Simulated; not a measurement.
# Molecular dynamics, with input and output: AlHCl2 (part 1 of 2)

The run: molecular dynamics of AlHCl2. Method and program: RKS PBE-D4/def2-SVP.

It belongs to a series of runs on one base structure; here: dynamics from the start. Figures and captions count atoms from 1; the log counts them from 0 in places.

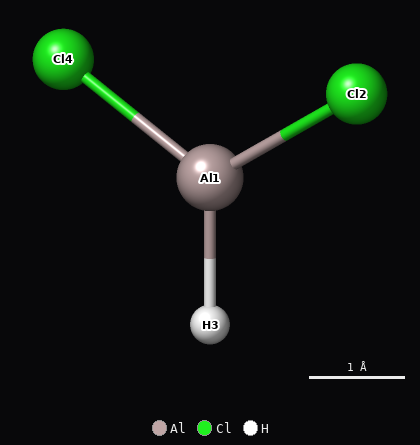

**Figure 1.** The structure as given in the input (ball-and-stick view, seen at a tilt; atoms are numbered from 1 in the order of the input). Sticks mark near contacts. Bond lengths as drawn: Al–Cl 2.10 Å and Al–H 1.58 Å.

The input
```yaml
crystal:
  periodic: [false, false, false]
  atoms:
    - { symbol: Al, position_ang: [-0.017771, 0.0, 0.010266] }
    - { symbol: Cl, position_ang: [-0.052804, 0.0, 2.11486] }
    - { symbol: H, position_ang: [1.348287, 0.0, -0.778421] }
    - { symbol: Cl, position_ang: [-1.857912, 0.0, -1.011705] }
basis:
  gaussian: { orbitals: def2-SVP }
hamiltonian:
  xc: pbe
  dispersion: d4
md:
  timestep: 0.5
  n_steps: 150
  ensemble: nvt_langevin
  temperature: 200.0
  initial_velocities: maxwell_boltzmann
  seed: 343560
  friction: 0.05
```

Machine: 1 thread of Arm Neoverse V1, 24 GiB of memory available, shared host.

Command:
```bash
dft run input.yaml --threads 1 --pin off --max-ram 2048MiB --backend cpu --events-out ev --progress --plain --runs-dir out
```

The program's output
```
Engine: dft, aarch64-unknown-linux-gnu
Functional definition: PBE
  parameter kappa = 0.804
  parameter beta = 0.06672455060314922
  exchange = pbe_x(kappa = kappa, mu = beta*pi^2/3)
  correlation = pbe_c(beta = beta)
641 factors; their error is unknown
mean field evaluation 1: about -31637.0863 eV, gradient 1.8e1 eV
mean field evaluation 2: about -31636.9486 eV, gradient 2.0e1 eV
mean field evaluation 4: about -31638.0325 eV, gradient 4.6e-1 eV
mean field evaluation 8: about -31637.9942 eV, gradient 1.4e-3 eV
mean field -31637.99417486 eV, -1162.6748409236 hartree, gradient 6.8e-5 eV, S^2 0.000000; 0 other end points of the search recorded, 0 dependent functions left out
the calculation of the forces begins
reference -31637.99420749 eV, -1162.6748421227 hartree; 24, 24 occupied and 35, 35 virtual orbitals, 641 factors
md step     0: t =     0.00 fs  T =   150.0 K  F+E_penalty+E_count = -31638.08328025 eV  E_kin = 0.077556 eV  (23 SCF iters)
these checks for a lower state are left out or cut short: starts, cluster_reference, orbital_swaps, neighbouring_geometries, increment
641 factors; their error is unknown
mean field evaluation 16: about -31637.9940 eV, gradient 6.0e-5 eV
mean field -31637.99396044 eV, -1162.6748330438 hartree, gradient 5.8e-6 eV, S^2 0.000000; 0 other end points of the search recorded, 0 dependent functions left out
the calculation of the forces begins
reference -31637.99399307 eV, -1162.6748342427 hartree; 24, 24 occupied and 35, 35 virtual orbitals, 641 factors
md step     1: t =     0.50 fs  T =   123.9 K  F+E_penalty+E_count = -31638.08311243 eV  E_kin = 0.064079 eV  (21 SCF iters)
[... from here on the SCF iterations and repeated set-up lines of each step are left out, up to the last step ...]
md step     2: t =     1.00 fs  T =   123.8 K  F+E_penalty+E_count = -31638.08282255 eV  E_kin = 0.064034 eV  (21 SCF iters)
md step     3: t =     1.50 fs  T =   108.9 K  F+E_penalty+E_count = -31638.08239968 eV  E_kin = 0.056289 eV  (20 SCF iters)
md step     4: t =     2.00 fs  T =   125.8 K  F+E_penalty+E_count = -31638.08181167 eV  E_kin = 0.065069 eV  (21 SCF iters)
md step     5: t =     2.50 fs  T =   132.6 K  F+E_penalty+E_count = -31638.08107493 eV  E_kin = 0.068550 eV  (21 SCF iters)
md step     6: t =     3.00 fs  T =   109.1 K  F+E_penalty+E_count = -31638.08016922 eV  E_kin = 0.056386 eV  (18 SCF iters)
md step     7: t =     3.50 fs  T =   127.4 K  F+E_penalty+E_count = -31638.07914613 eV  E_kin = 0.065850 eV  (17 SCF iters)
md step     8: t =     4.00 fs  T =   137.3 K  F+E_penalty+E_count = -31638.07797374 eV  E_kin = 0.070988 eV  (18 SCF iters)
md step     9: t =     4.50 fs  T =   167.3 K  F+E_penalty+E_count = -31638.07653906 eV  E_kin = 0.086476 eV  (18 SCF iters)
md step    10: t =     5.00 fs  T =   141.3 K  F+E_penalty+E_count = -31638.07473456 eV  E_kin = 0.073057 eV  (18 SCF iters)
md step    11: t =     5.50 fs  T =   151.1 K  F+E_penalty+E_count = -31638.07251336 eV  E_kin = 0.078100 eV  (18 SCF iters)
md step    12: t =     6.00 fs  T =   157.5 K  F+E_penalty+E_count = -31638.07006531 eV  E_kin = 0.081452 eV  (21 SCF iters)
md step    13: t =     6.50 fs  T =   185.2 K  F+E_penalty+E_count = -31638.06740063 eV  E_kin = 0.095739 eV  (21 SCF iters)
md step    14: t =     7.00 fs  T =   209.3 K  F+E_penalty+E_count = -31638.06427620 eV  E_kin = 0.108208 eV  (21 SCF iters)
md step    15: t =     7.50 fs  T =   179.4 K  F+E_penalty+E_count = -31638.06102972 eV  E_kin = 0.092771 eV  (21 SCF iters)
md step    16: t =     8.00 fs  T =   180.3 K  F+E_penalty+E_count = -31638.05806489 eV  E_kin = 0.093212 eV  (20 SCF iters)
md step    17: t =     8.50 fs  T =   154.4 K  F+E_penalty+E_count = -31638.05538297 eV  E_kin = 0.079811 eV  (18 SCF iters)
md step    18: t =     9.00 fs  T =   187.6 K  F+E_penalty+E_count = -31638.05260432 eV  E_kin = 0.096993 eV  (18 SCF iters)
md step    19: t =     9.50 fs  T =   187.3 K  F+E_penalty+E_count = -31638.04954040 eV  E_kin = 0.096834 eV  (21 SCF iters)
md step    20: t =    10.00 fs  T =   203.9 K  F+E_penalty+E_count = -31638.04592418 eV  E_kin = 0.105414 eV  (21 SCF iters)
md step    21: t =    10.50 fs  T =   183.8 K  F+E_penalty+E_count = -31638.04206221 eV  E_kin = 0.095028 eV  (20 SCF iters)
md step    22: t =    11.00 fs  T =   200.0 K  F+E_penalty+E_count = -31638.03845690 eV  E_kin = 0.103430 eV  (21 SCF iters)
md step    23: t =    11.50 fs  T =   188.9 K  F+E_penalty+E_count = -31638.03522032 eV  E_kin = 0.097686 eV  (23 SCF iters)
md step    24: t =    12.00 fs  T =   225.7 K  F+E_penalty+E_count = -31638.03286870 eV  E_kin = 0.116693 eV  (18 SCF iters)
md step    25: t =    12.50 fs  T =   177.9 K  F+E_penalty+E_count = -31638.03157143 eV  E_kin = 0.091959 eV  (17 SCF iters)
md step    26: t =    13.00 fs  T =   159.9 K  F+E_penalty+E_count = -31638.03191352 eV  E_kin = 0.082682 eV  (17 SCF iters)
md step    27: t =    13.50 fs  T =   166.0 K  F+E_penalty+E_count = -31638.03305018 eV  E_kin = 0.085813 eV  (18 SCF iters)
md step    28: t =    14.00 fs  T =   187.7 K  F+E_penalty+E_count = -31638.03409617 eV  E_kin = 0.097036 eV  (18 SCF iters)
md step    29: t =    14.50 fs  T =   241.6 K  F+E_penalty+E_count = -31638.03509146 eV  E_kin = 0.124940 eV  (18 SCF iters)
md step    30: t =    15.00 fs  T =   249.1 K  F+E_penalty+E_count = -31638.03613038 eV  E_kin = 0.128798 eV  (20 SCF iters)
md step    31: t =    15.50 fs  T =   218.2 K  F+E_penalty+E_count = -31638.03729115 eV  E_kin = 0.112832 eV  (20 SCF iters)
md step    32: t =    16.00 fs  T =   198.4 K  F+E_penalty+E_count = -31638.03788848 eV  E_kin = 0.102581 eV  (20 SCF iters)
md step    33: t =    16.50 fs  T =   196.5 K  F+E_penalty+E_count = -31638.03832281 eV  E_kin = 0.101591 eV  (20 SCF iters)
md step    34: t =    17.00 fs  T =   181.7 K  F+E_penalty+E_count = -31638.03869221 eV  E_kin = 0.093964 eV  (20 SCF iters)
md step    35: t =    17.50 fs  T =   184.3 K  F+E_penalty+E_count = -31638.03877439 eV  E_kin = 0.095270 eV  (20 SCF iters)
md step    36: t =    18.00 fs  T =   139.9 K  F+E_penalty+E_count = -31638.03915872 eV  E_kin = 0.072347 eV  (19 SCF iters)
md step    37: t =    18.50 fs  T =   137.7 K  F+E_penalty+E_count = -31638.03979174 eV  E_kin = 0.071217 eV  (20 SCF iters)
md step    38: t =    19.00 fs  T =   140.4 K  F+E_penalty+E_count = -31638.04028247 eV  E_kin = 0.072595 eV  (20 SCF iters)
md step    39: t =    19.50 fs  T =   169.1 K  F+E_penalty+E_count = -31638.03985951 eV  E_kin = 0.087419 eV  (21 SCF iters)
md step    40: t =    20.00 fs  T =   140.9 K  F+E_penalty+E_count = -31638.03791062 eV  E_kin = 0.072863 eV  (27 SCF iters)
md step    41: t =    20.50 fs  T =   172.7 K  F+E_penalty+E_count = -31638.03564005 eV  E_kin = 0.089314 eV  (21 SCF iters)
md step    42: t =    21.00 fs  T =   190.3 K  F+E_penalty+E_count = -31638.03377901 eV  E_kin = 0.098395 eV  (21 SCF iters)
md step    43: t =    21.50 fs  T =   212.6 K  F+E_penalty+E_count = -31638.03202667 eV  E_kin = 0.109913 eV  (21 SCF iters)
md step    44: t =    22.00 fs  T =   212.1 K  F+E_penalty+E_count = -31638.03104749 eV  E_kin = 0.109661 eV  (21 SCF iters)
md step    45: t =    22.50 fs  T =   172.5 K  F+E_penalty+E_count = -31638.03138640 eV  E_kin = 0.089193 eV  (20 SCF iters)
md step    46: t =    23.00 fs  T =   169.0 K  F+E_penalty+E_count = -31638.03295782 eV  E_kin = 0.087381 eV  (21 SCF iters)
md step    47: t =    23.50 fs  T =   170.4 K  F+E_penalty+E_count = -31638.03588450 eV  E_kin = 0.088093 eV  (22 SCF iters)
md step    48: t =    24.00 fs  T =   161.3 K  F+E_penalty+E_count = -31638.03903942 eV  E_kin = 0.083408 eV  (20 SCF iters)
md step    49: t =    24.50 fs  T =   181.0 K  F+E_penalty+E_count = -31638.04164150 eV  E_kin = 0.093577 eV  (20 SCF iters)
md step    50: t =    25.00 fs  T =   200.4 K  F+E_penalty+E_count = -31638.04484747 eV  E_kin = 0.103630 eV  (27 SCF iters)
md step    51: t =    25.50 fs  T =   231.0 K  F+E_penalty+E_count = -31638.04844904 eV  E_kin = 0.119454 eV  (27 SCF iters)
md step    52: t =    26.00 fs  T =   195.8 K  F+E_penalty+E_count = -31638.05051760 eV  E_kin = 0.101217 eV  (26 SCF iters)
md step    53: t =    26.50 fs  T =   191.4 K  F+E_penalty+E_count = -31638.05095227 eV  E_kin = 0.098959 eV  (27 SCF iters)
md step    54: t =    27.00 fs  T =   175.5 K  F+E_penalty+E_count = -31638.05050724 eV  E_kin = 0.090731 eV  (26 SCF iters)
md step    55: t =    27.50 fs  T =   162.9 K  F+E_penalty+E_count = -31638.04967971 eV  E_kin = 0.084206 eV  (27 SCF iters)
md step    56: t =    28.00 fs  T =   181.4 K  F+E_penalty+E_count = -31638.04802959 eV  E_kin = 0.093774 eV  (27 SCF iters)
md step    57: t =    28.50 fs  T =   172.3 K  F+E_penalty+E_count = -31638.04574184 eV  E_kin = 0.089079 eV  (26 SCF iters)
md step    58: t =    29.00 fs  T =   207.6 K  F+E_penalty+E_count = -31638.04325467 eV  E_kin = 0.107325 eV  (26 SCF iters)
md step    59: t =    29.50 fs  T =   202.4 K  F+E_penalty+E_count = -31638.04139806 eV  E_kin = 0.104630 eV  (25 SCF iters)
md step    60: t =    30.00 fs  T =   212.7 K  F+E_penalty+E_count = -31638.04033835 eV  E_kin = 0.109998 eV  (25 SCF iters)
md step    61: t =    30.50 fs  T =   197.5 K  F+E_penalty+E_count = -31638.03968768 eV  E_kin = 0.102118 eV  (20 SCF iters)
md step    62: t =    31.00 fs  T =   176.8 K  F+E_penalty+E_count = -31638.03954501 eV  E_kin = 0.091435 eV  (21 SCF iters)
md step    63: t =    31.50 fs  T =   214.2 K  F+E_penalty+E_count = -31638.03976258 eV  E_kin = 0.110772 eV  (21 SCF iters)
md step    64: t =    32.00 fs  T =   230.5 K  F+E_penalty+E_count = -31638.03986326 eV  E_kin = 0.119178 eV  (17 SCF iters)
md step    65: t =    32.50 fs  T =   266.8 K  F+E_penalty+E_count = -31638.04042625 eV  E_kin = 0.137938 eV  (18 SCF iters)
md step    66: t =    33.00 fs  T =   287.1 K  F+E_penalty+E_count = -31638.04217070 eV  E_kin = 0.148443 eV  (22 SCF iters)
md step    67: t =    33.50 fs  T =   297.2 K  F+E_penalty+E_count = -31638.04422556 eV  E_kin = 0.153644 eV  (27 SCF iters)
md step    68: t =    34.00 fs  T =   314.4 K  F+E_penalty+E_count = -31638.04563287 eV  E_kin = 0.162533 eV  (26 SCF iters)
md step    69: t =    34.50 fs  T =   380.8 K  F+E_penalty+E_count = -31638.04632382 eV  E_kin = 0.196909 eV  (27 SCF iters)
md step    70: t =    35.00 fs  T =   404.3 K  F+E_penalty+E_count = -31638.04609799 eV  E_kin = 0.209037 eV  (27 SCF iters)
md step    71: t =    35.50 fs  T =   364.2 K  F+E_penalty+E_count = -31638.04502824 eV  E_kin = 0.188284 eV  (27 SCF iters)
md step    72: t =    36.00 fs  T =   370.8 K  F+E_penalty+E_count = -31638.04280374 eV  E_kin = 0.191712 eV  (27 SCF iters)
md step    73: t =    36.50 fs  T =   321.2 K  F+E_penalty+E_count = -31638.03951132 eV  E_kin = 0.166059 eV  (27 SCF iters)
md step    74: t =    37.00 fs  T =   298.9 K  F+E_penalty+E_count = -31638.03573404 eV  E_kin = 0.154524 eV  (27 SCF iters)
md step    75: t =    37.50 fs  T =   320.9 K  F+E_penalty+E_count = -31638.03151667 eV  E_kin = 0.165925 eV  (27 SCF iters)
md step    76: t =    38.00 fs  T =   271.3 K  F+E_penalty+E_count = -31638.02707238 eV  E_kin = 0.140290 eV  (28 SCF iters)
md step    77: t =    38.50 fs  T =   258.1 K  F+E_penalty+E_count = -31638.02242427 eV  E_kin = 0.133439 eV  (28 SCF iters)
md step    78: t =    39.00 fs  T =   214.1 K  F+E_penalty+E_count = -31638.01868682 eV  E_kin = 0.110685 eV  (28 SCF iters)
md step    79: t =    39.50 fs  T =   159.3 K  F+E_penalty+E_count = -31638.01678015 eV  E_kin = 0.082388 eV  (21 SCF iters)
md step    80: t =    40.00 fs  T =   185.0 K  F+E_penalty+E_count = -31638.01688726 eV  E_kin = 0.095646 eV  (21 SCF iters)
md step    81: t =    40.50 fs  T =   181.2 K  F+E_penalty+E_count = -31638.01836687 eV  E_kin = 0.093699 eV  (21 SCF iters)
md step    82: t =    41.00 fs  T =   177.2 K  F+E_penalty+E_count = -31638.02105714 eV  E_kin = 0.091621 eV  (21 SCF iters)
md step    83: t =    41.50 fs  T =   235.2 K  F+E_penalty+E_count = -31638.02581974 eV  E_kin = 0.121620 eV  (28 SCF iters)
md step    84: t =    42.00 fs  T =   234.7 K  F+E_penalty+E_count = -31638.03157176 eV  E_kin = 0.121335 eV  (24 SCF iters)
md step    85: t =    42.50 fs  T =   231.7 K  F+E_penalty+E_count = -31638.03741229 eV  E_kin = 0.119792 eV  (28 SCF iters)
md step    86: t =    43.00 fs  T =   249.4 K  F+E_penalty+E_count = -31638.04261597 eV  E_kin = 0.128950 eV  (28 SCF iters)
md step    87: t =    43.50 fs  T =   240.9 K  F+E_penalty+E_count = -31638.04656365 eV  E_kin = 0.124534 eV  (27 SCF iters)
md step    88: t =    44.00 fs  T =   254.1 K  F+E_penalty+E_count = -31638.04962571 eV  E_kin = 0.131361 eV  (27 SCF iters)
md step    89: t =    44.50 fs  T =   263.6 K  F+E_penalty+E_count = -31638.05221733 eV  E_kin = 0.136296 eV  (26 SCF iters)
md step    90: t =    45.00 fs  T =   211.0 K  F+E_penalty+E_count = -31638.05386501 eV  E_kin = 0.109100 eV  (27 SCF iters)
md step    91: t =    45.50 fs  T =   215.0 K  F+E_penalty+E_count = -31638.05501870 eV  E_kin = 0.111189 eV  (21 SCF iters)
md step    92: t =    46.00 fs  T =   212.7 K  F+E_penalty+E_count = -31638.05590022 eV  E_kin = 0.109949 eV  (20 SCF iters)
md step    93: t =    46.50 fs  T =   198.2 K  F+E_penalty+E_count = -31638.05651365 eV  E_kin = 0.102452 eV  (21 SCF iters)
md step    94: t =    47.00 fs  T =   169.5 K  F+E_penalty+E_count = -31638.05699380 eV  E_kin = 0.087613 eV  (17 SCF iters)
md step    95: t =    47.50 fs  T =   164.3 K  F+E_penalty+E_count = -31638.05786468 eV  E_kin = 0.084947 eV  (17 SCF iters)
md step    96: t =    48.00 fs  T =   155.8 K  F+E_penalty+E_count = -31638.05908062 eV  E_kin = 0.080540 eV  (18 SCF iters)
md step    97: t =    48.50 fs  T =   177.5 K  F+E_penalty+E_count = -31638.06028776 eV  E_kin = 0.091752 eV  (18 SCF iters)
md step    98: t =    49.00 fs  T =   187.8 K  F+E_penalty+E_count = -31638.06157168 eV  E_kin = 0.097095 eV  (18 SCF iters)
md step    99: t =    49.50 fs  T =   177.9 K  F+E_penalty+E_count = -31638.06296383 eV  E_kin = 0.092004 eV  (18 SCF iters)
md step   100: t =    50.00 fs  T =   178.5 K  F+E_penalty+E_count = -31638.06424872 eV  E_kin = 0.092282 eV  (18 SCF iters)
md step   101: t =    50.50 fs  T =   171.4 K  F+E_penalty+E_count = -31638.06521406 eV  E_kin = 0.088603 eV  (18 SCF iters)
md step   102: t =    51.00 fs  T =   175.2 K  F+E_penalty+E_count = -31638.06577218 eV  E_kin = 0.090577 eV  (18 SCF iters)
md step   103: t =    51.50 fs  T =   166.9 K  F+E_penalty+E_count = -31638.06636476 eV  E_kin = 0.086276 eV  (21 SCF iters)
md step   104: t =    52.00 fs  T =   162.1 K  F+E_penalty+E_count = -31638.06751774 eV  E_kin = 0.083820 eV  (21 SCF iters)
md step   105: t =    52.50 fs  T =   197.2 K  F+E_penalty+E_count = -31638.06872675 eV  E_kin = 0.101977 eV  (21 SCF iters)
md step   106: t =    53.00 fs  T =   176.8 K  F+E_penalty+E_count = -31638.06955580 eV  E_kin = 0.091395 eV  (21 SCF iters)
md step   107: t =    53.50 fs  T =   160.2 K  F+E_penalty+E_count = -31638.07011725 eV  E_kin = 0.082832 eV  (23 SCF iters)
md step   108: t =    54.00 fs  T =   155.4 K  F+E_penalty+E_count = -31638.07054494 eV  E_kin = 0.080336 eV  (21 SCF iters)
md step   109: t =    54.50 fs  T =   158.4 K  F+E_penalty+E_count = -31638.07068526 eV  E_kin = 0.081892 eV  (21 SCF iters)
md step   110: t =    55.00 fs  T =   115.5 K  F+E_penalty+E_count = -31638.07103577 eV  E_kin = 0.059738 eV  (21 SCF iters)
md step   111: t =    55.50 fs  T =   140.2 K  F+E_penalty+E_count = -31638.07185446 eV  E_kin = 0.072509 eV  (21 SCF iters)
md step   112: t =    56.00 fs  T =   139.8 K  F+E_penalty+E_count = -31638.07254026 eV  E_kin = 0.072277 eV  (27 SCF iters)
md step   113: t =    56.50 fs  T =   113.9 K  F+E_penalty+E_count = -31638.07253314 eV  E_kin = 0.058883 eV  (21 SCF iters)
md step   114: t =    57.00 fs  T =   119.5 K  F+E_penalty+E_count = -31638.07208677 eV  E_kin = 0.061810 eV  (21 SCF iters)
md step   115: t =    57.50 fs  T =   123.0 K  F+E_penalty+E_count = -31638.07154545 eV  E_kin = 0.063605 eV  (22 SCF iters)
md step   116: t =    58.00 fs  T =   146.4 K  F+E_penalty+E_count = -31638.07096443 eV  E_kin = 0.075703 eV  (21 SCF iters)
md step   117: t =    58.50 fs  T =   171.8 K  F+E_penalty+E_count = -31638.07022899 eV  E_kin = 0.088821 eV  (21 SCF iters)
md step   118: t =    59.00 fs  T =   151.0 K  F+E_penalty+E_count = -31638.06930536 eV  E_kin = 0.078091 eV  (21 SCF iters)
md step   119: t =    59.50 fs  T =   172.1 K  F+E_penalty+E_count = -31638.06825912 eV  E_kin = 0.088988 eV  (20 SCF iters)
md step   120: t =    60.00 fs  T =   185.9 K  F+E_penalty+E_count = -31638.06708990 eV  E_kin = 0.096113 eV  (20 SCF iters)
md step   121: t =    60.50 fs  T =   227.6 K  F+E_penalty+E_count = -31638.06566115 eV  E_kin = 0.117659 eV  (21 SCF iters)
md step   122: t =    61.00 fs  T =   239.6 K  F+E_penalty+E_count = -31638.06419202 eV  E_kin = 0.123880 eV  (21 SCF iters)
md step   123: t =    61.50 fs  T =   241.2 K  F+E_penalty+E_count = -31638.06297744 eV  E_kin = 0.124703 eV  (21 SCF iters)
md step   124: t =    62.00 fs  T =   246.3 K  F+E_penalty+E_count = -31638.06188961 eV  E_kin = 0.127369 eV  (21 SCF iters)
md step   125: t =    62.50 fs  T =   253.1 K  F+E_penalty+E_count = -31638.06091192 eV  E_kin = 0.130838 eV  (21 SCF iters)
md step   126: t =    63.00 fs  T =   254.5 K  F+E_penalty+E_count = -31638.05997260 eV  E_kin = 0.131612 eV  (21 SCF iters)
md step   127: t =    63.50 fs  T =   257.0 K  F+E_penalty+E_count = -31638.05917033 eV  E_kin = 0.132900 eV  (21 SCF iters)
md step   128: t =    64.00 fs  T =   327.1 K  F+E_penalty+E_count = -31638.05856673 eV  E_kin = 0.169126 eV  (21 SCF iters)
md step   129: t =    64.50 fs  T =   344.0 K  F+E_penalty+E_count = -31638.05801196 eV  E_kin = 0.177840 eV  (23 SCF iters)
md step   130: t =    65.00 fs  T =   303.6 K  F+E_penalty+E_count = -31638.05746978 eV  E_kin = 0.156993 eV  (21 SCF iters)
md step   131: t =    65.50 fs  T =   260.5 K  F+E_penalty+E_count = -31638.05692476 eV  E_kin = 0.134701 eV  (21 SCF iters)
md step   132: t =    66.00 fs  T =   215.0 K  F+E_penalty+E_count = -31638.05618397 eV  E_kin = 0.111146 eV  (21 SCF iters)
md step   133: t =    66.50 fs  T =   206.9 K  F+E_penalty+E_count = -31638.05529178 eV  E_kin = 0.106958 eV  (21 SCF iters)
md step   134: t =    67.00 fs  T =   165.3 K  F+E_penalty+E_count = -31638.05463220 eV  E_kin = 0.085456 eV  (21 SCF iters)
md step   135: t =    67.50 fs  T =   169.7 K  F+E_penalty+E_count = -31638.05450132 eV  E_kin = 0.087750 eV  (21 SCF iters)
md step   136: t =    68.00 fs  T =   119.3 K  F+E_penalty+E_count = -31638.05477351 eV  E_kin = 0.061685 eV  (21 SCF iters)
md step   137: t =    68.50 fs  T =   131.7 K  F+E_penalty+E_count = -31638.05524645 eV  E_kin = 0.068076 eV  (21 SCF iters)
md step   138: t =    69.00 fs  T =   173.0 K  F+E_penalty+E_count = -31638.05573615 eV  E_kin = 0.089446 eV  (21 SCF iters)
md step   139: t =    69.50 fs  T =   165.0 K  F+E_penalty+E_count = -31638.05591130 eV  E_kin = 0.085309 eV  (27 SCF iters)
md step   140: t =    70.00 fs  T =   169.2 K  F+E_penalty+E_count = -31638.05559688 eV  E_kin = 0.087488 eV  (27 SCF iters)
md step   141: t =    70.50 fs  T =   171.9 K  F+E_penalty+E_count = -31638.05481344 eV  E_kin = 0.088877 eV  (27 SCF iters)
md step   142: t =    71.00 fs  T =   170.9 K  F+E_penalty+E_count = -31638.05361661 eV  E_kin = 0.088364 eV  (27 SCF iters)
md step   143: t =    71.50 fs  T =   145.6 K  F+E_penalty+E_count = -31638.05228616 eV  E_kin = 0.075255 eV  (27 SCF iters)
md step   144: t =    72.00 fs  T =   137.0 K  F+E_penalty+E_count = -31638.05126818 eV  E_kin = 0.070820 eV  (21 SCF iters)
md step   145: t =    72.50 fs  T =   108.0 K  F+E_penalty+E_count = -31638.05065068 eV  E_kin = 0.055852 eV  (17 SCF iters)
md step   146: t =    73.00 fs  T =    95.8 K  F+E_penalty+E_count = -31638.05084642 eV  E_kin = 0.049536 eV  (18 SCF iters)
md step   147: t =    73.50 fs  T =   108.1 K  F+E_penalty+E_count = -31638.05107782 eV  E_kin = 0.055888 eV  (21 SCF iters)
md step   148: t =    74.00 fs  T =   114.3 K  F+E_penalty+E_count = -31638.05088061 eV  E_kin = 0.059082 eV  (18 SCF iters)
md step   149: t =    74.50 fs  T =   107.7 K  F+E_penalty+E_count = -31638.05047293 eV  E_kin = 0.055670 eV  (18 SCF iters)
these checks for a lower state are left out or cut short: starts, cluster_reference, orbital_swaps, neighbouring_geometries, increment
641 factors; their error is unknown
mean field -31637.96102881 eV, -1162.6736228286 hartree, gradient 8.4e-5 eV, S^2 0.000000; 0 other end points of the search recorded, 0 dependent functions left out
the calculation of the forces begins
reference -31637.96106131 eV, -1162.6736240228 hartree; 24, 24 occupied and 35, 35 virtual orbitals, 641 factors
641 factors; their error is unknown
mean field evaluation 992: about -31637.9610 eV, gradient 1.7e-3 eV
mean field -31637.96102881 eV, -1162.6736228286 hartree, gradient 8.4e-5 eV, S^2 0.000000; 1 other end points of the search recorded, 0 dependent functions left out
the calculation of the forces begins
reference -31637.96106131 eV, -1162.6736240228 hartree; 24, 24 occupied and 35, 35 virtual orbitals, 641 factors
md step   150: t =    75.00 fs  T =   103.6 K  F+E_penalty+E_count = -31638.04955204 eV  E_kin = 0.053556 eV  (23 SCF iters)
```

The PBE-D4/def2-SVP dynamics run behind this (4 atoms in its input) took 2.8 min of wall time on one thread of Arm Neoverse V1. The machine was shared, and the program was a development build.
